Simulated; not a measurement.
**A series of single points on SnO**

System: SnO (slab, 8 atoms in the cell).
Method: DFT PBE+D3(BJ), scalar-relativistic, plane waves, PAW, PAW set soft_1, no spin polarisation.

The 6 runs differ only in the geometry, by a shift of atoms along one path in a fixed cell. The shift s is measured from run 4: Sn5 moves along the Cartesian direction (1.00, 0.00, 0.00), and Sn6, O7 and O8 with it in fixed proportion.

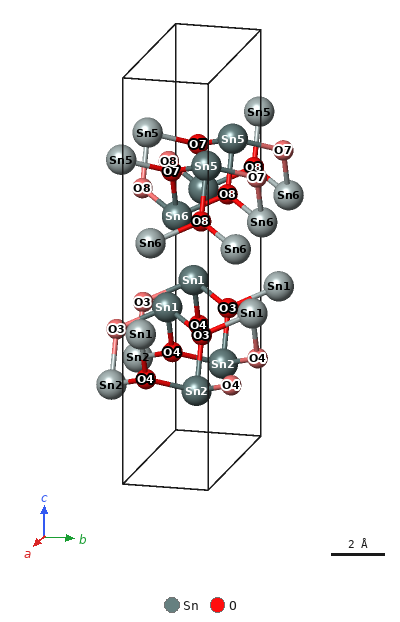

Figure 1. The structure of run 4 (ball-and-stick view of the 2 × 1 repeat of the cell, with the vacuum cut short, seen slightly off an axis; neighbours outside the cell are drawn fainter; atoms are numbered from 1 in the order of the input). An atom can appear more than once, as a periodic image.

### Input of run 4
```yaml
crystal:
  lattice:
    - [3.9397262509, 0.0, 0.0]
    - [0.0, 3.3762899798, 0.0]
    - [0.0, 0.0, 22.826810908]
  atoms:
    - { symbol: Sn, position: [0.1289479336, 0.25, 0.3138154288] }
    - { symbol: Sn, position: [0.6289479336, 0.75, 0.1971366048] }
    - { symbol: O, position: [0.4310520664, 0.75, 0.2846288196] }
    - { symbol: O, position: [-0.0689479336, 0.25, 0.226323214] }
    - { symbol: Sn, position: [0.7956146003, 0.9166666667, 0.5991555703] }
    - { symbol: Sn, position: [0.2956146003, 0.4166666667, 0.4824767462] }
    - { symbol: O, position: [0.4935104675, 0.4166666667, 0.5699689611] }
    - { symbol: O, position: [0.9935104675, 0.9166666667, 0.5116633555] }
basis:
  ecutwfc: 420
kpoints:
  mp_grid: { grid: [7, 8, 1] }
hamiltonian:
  xc: pbe
  pseudopotentials: { kind: paw, paw: { folder: soft_1 } }
  dispersion: d3bj
scf:
  occupations: { method: gaussian, width: 0.05 }
output:
  forces: true
  eigenvalues: true
efield:
  axis: 3
  dipole_correction: true
  ramp_width: 0.04
```

Command:
```bash
dft run input.yaml --threads 2 --pin off --max-ram 6144MiB --backend cpu --events-out ev --progress --plain --runs-dir out
```

Run 2 differs from it as follows:
```diff
-    - { symbol: Sn, position: [0.7956146003, 0.9166666667, 0.5991555703] }
-    - { symbol: Sn, position: [0.2956146003, 0.4166666667, 0.4824767462] }
-    - { symbol: O, position: [0.4935104675, 0.4166666667, 0.5699689611] }
-    - { symbol: O, position: [0.9935104675, 0.9166666667, 0.5116633555] }
+    - { symbol: Sn, position: [1.4622812669, 0.9166666667, 0.5991555703] }
+    - { symbol: Sn, position: [0.9622812669, 0.4166666667, 0.4824767462] }
+    - { symbol: O, position: [1.1601771341, 0.4166666667, 0.5699689611] }
+    - { symbol: O, position: [1.6601771341, 0.9166666667, 0.5116633555] }
```

### Results, with one run withheld

```tsv
run	shift s of Sn5 (Å)	free energy per atom, from the lowest run given (meV)	gap on the mesh (eV)	force along the path (eV/Å)
1	−1.9699	5.92	2.04	−0.059
2	−1.3132	?	?	?
3	−0.6566	7.75	1.92	0.049
4	0.0000	2.91	2.05	0.056
5	0.6566	0.00	2.14	0.010
6	1.3132	1.43	2.14	−0.042
```

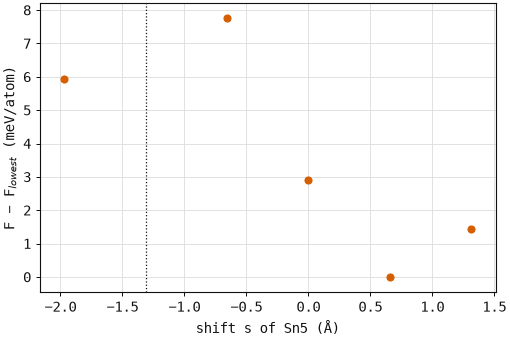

Figure 2. Free energy per atom of the runs given; the dotted line marks run 2.

Estimate the energy of run 2 from the others.

A cubic polynomial in the coordinate, fitted to the 5 runs given, misses them by at most 0.21 meV per atom. With x = s + 0.1313, it reads F = 4.0381 − 7.1371 x + 0.61645 x² + 2.1421 x³ (meV per atom). At run 2 it gives 9.80 meV per atom, and the run itself gives 9.36. The slope of the fit gives a force −dF/ds of −0.003 eV/Å along the path (summed over the atoms that move), and the printed forces give −0.015 eV/Å. The fit has its minimum at s = 0.8310 Å. The gap on the mesh lies between 1.91 eV (run 2) and 2.14 eV (run 6); run 2 has 1.91 eV. These are gaps of this functional on this mesh, which can miss the band edges; they aren't the measured gap.

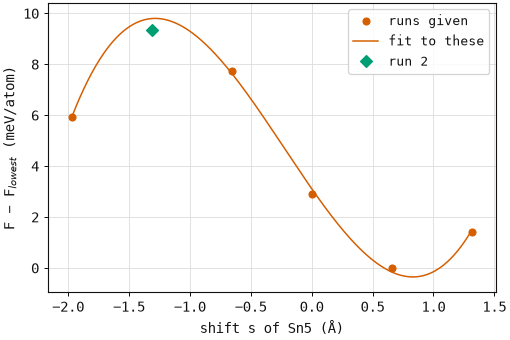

Figure 3. The fit and the withheld run.

### Output, shortened to warnings, some set-up lines, iterations and results (run 2)
```
Basis set: ecut = 420 eV, 5987 PW (Γ), exchange–correlation on 54×48×320 points (8 copies of the dense FFT grid, shifted against one another)
Symmetry: 1 space group operations
k-points: 29 of 56 (time reversal used)
Initial density: superposition of atomic densities (neutral atoms: chi_scale 0, normalization atom)
[...]
SCF iter   1: F=—  HF=-26375.851782 eV  |F-HF|=—  |Δ(HF+E_count)|=         —  Δρ=9.57e-2  dr2=3.29e1  ethr=3.10e-3  p=-0.000 e·Å  D=-1.34e-6 V/Å  ΔV_dip=0.00 eV  …
SCF iter   2: F=—  HF=-26369.702377 eV  |F-HF|=—  |Δ(HF+E_count)|=    6.15e0  Δρ=6.74e-2  dr2=9.83e0  ethr=3.10e-3  p=0.000 e·Å  D=2.79e-5 V/Å  ΔV_dip=-0.00 eV  …
SCF iter   3: F=—  HF=-26367.876397 eV  |F-HF|=—  |Δ(HF+E_count)|=    1.83e0  Δρ=1.49e-2  dr2=6.17e-1  ethr=3.10e-3  p=0.000 e·Å  D=4.95e-6 V/Å  ΔV_dip=-0.00 eV  …
SCF iter   4: F=—  HF=-26367.819763 eV  |F-HF|=—  |Δ(HF+E_count)|=   5.66e-2  Δρ=6.13e-3  dr2=2.26e-1  ethr=7.72e-4  p=-0.000 e·Å  D=-1.41e-5 V/Å  ΔV_dip=0.00 eV  …
SCF iter   5: F=—  HF=-26367.782123 eV  |F-HF|=—  |Δ(HF+E_count)|=   3.76e-2  Δρ=2.68e-3  dr2=3.54e-2  ethr=2.83e-4  p=0.000 e·Å  D=4.61e-7 V/Å  ΔV_dip=-0.00 eV  …
SCF iter   6: F=—  HF=-26367.775579 eV  |F-HF|=—  |Δ(HF+E_count)|=   6.54e-3  Δρ=1.00e-3  dr2=3.77e-3  ethr=4.43e-5  p=-0.000 e·Å  D=-8.09e-6 V/Å  ΔV_dip=0.00 eV  …
SCF iter   7: F=—  HF=-26367.775516 eV  |F-HF|=—  |Δ(HF+E_count)|=   6.24e-5  Δρ=7.80e-4  dr2=2.60e-3  ethr=4.71e-6  p=0.000 e·Å  D=4.36e-6 V/Å  ΔV_dip=-0.00 eV  …
SCF iter   8: F=—  HF=-26367.775196 eV  |F-HF|=—  |Δ(HF+E_count)|=   3.21e-4  Δρ=4.25e-4  dr2=8.55e-4  ethr=3.25e-6  p=0.000 e·Å  D=7.57e-7 V/Å  ΔV_dip=-0.00 eV  …
SCF iter   9: F=—  HF=-26367.775033 eV  |F-HF|=—  |Δ(HF+E_count)|=   1.63e-4  Δρ=6.06e-5  dr2=1.72e-5  ethr=1.07e-6  p=0.000 e·Å  D=5.54e-7 V/Å  ΔV_dip=-0.00 eV  …
SCF iter  10: F=—  HF=-26367.775026 eV  |F-HF|=—  |Δ(HF+E_count)|=   6.89e-6  Δρ=9.54e-6  dr2=2.53e-7  ethr=2.15e-8  p=-0.000 e·Å  D=-1.81e-6 V/Å  ΔV_dip=0.00 eV  …
SCF iter  11: F=-26367.775026 eV  HF=-26367.775026 eV  |F-HF|=3.52e-9  |Δ(HF+E_count)|=   1.20e-7  Δρ=1.66e-6  dr2=7.62e-9  ethr=1.25e-10  p=0.000 e·Å  D=1.42e-6 V/Å  …
SCF 1 converged in 11 iterations: F = -26367.775026 eV  dr2 = 7.62e-9
SCF converged after 11 iterations
Free energy (F): -26367.775026 eV
Harris-Foulkes:  -26367.775026 eV  (|F-HF|=3.52e-9)
Internal energy: -26367.775026 eV  (E = F + TS)
E sigma→0 (E₀):  -26367.775026 eV
Fermi energy:    2.275741 eV
Dipole field:    D = -0.000013 V/Å  (p = -0.000022 e·Å, saw-weighted, corrected)
Work function:   Φ+ = 4.1679 eV   Φ− = 4.1676 eV
Levels:          The Fermi level and band energies are counted from a zero that moves with the ramp; work functions are not
--- Per-component energies (eV) ---
  E_band       = -958.607865
  E_kinetic    = 1339.553053
  E_local      = -44242.048432  (includes V_loc(G=0)·N_el)
  E_nonlocal   = 790.350824
  E_hartree    = 21649.226735
  E_xc         = -787.760495
  E_vxc        = -682.874444  (∫ρ·V_xc dr)
  E_paw        = -18125.380105  (= ΣΔE_a)
  E_vpaw       = -1462.043778  (= ΣTr[D̂ρ^β])
  E_aug_tail   = 0.004064  (compensation charges beyond the density's cutoff)
  E_efield     = 0.000000  (sawtooth field / dipole correction)
  E_vefield    = 0.000000  (∫n·V_field dr)
  E_ewald      = 13009.627524
  E_disp       = -1.348194  (pairwise vdW)
  E_smearing   = -0.000000  (= −TS)
  E_closure    = -0.000000  (closes the sum)
  Σ components = -26367.775026   (vs F -26367.775026, Δ=0.00e0)
--- Forces (eV/Å), atoms counted from 1 ---
  atom   1  Sn    -0.00579593    -0.03942875    -0.10087225
  atom   2  Sn     0.01282412    -0.00402183    -0.00259130
  atom   3  O      0.02746271    -0.02680752     0.06271929
  atom   4  O     -0.01974061     0.00642676    -0.04974839
  atom   5  Sn    -0.01282596     0.00402186     0.00257960
  atom   6  Sn     0.00579976     0.03942830     0.10084220
  atom   7  O      0.01975162    -0.00642686     0.04975654
  atom   8  O     -0.02746839     0.02680799    -0.06268664
  max |Σ_I F_I| component: 7.33e-6 eV/Å
```

Cost: 6 timed runs behind this (PBE+D3(BJ) single point; inputs of 8 atoms) took 22 to 25 s of wall time each (median 23 s), on 2 threads of Arm Neoverse V2. The hosts were shared with other jobs. The program was a development build.
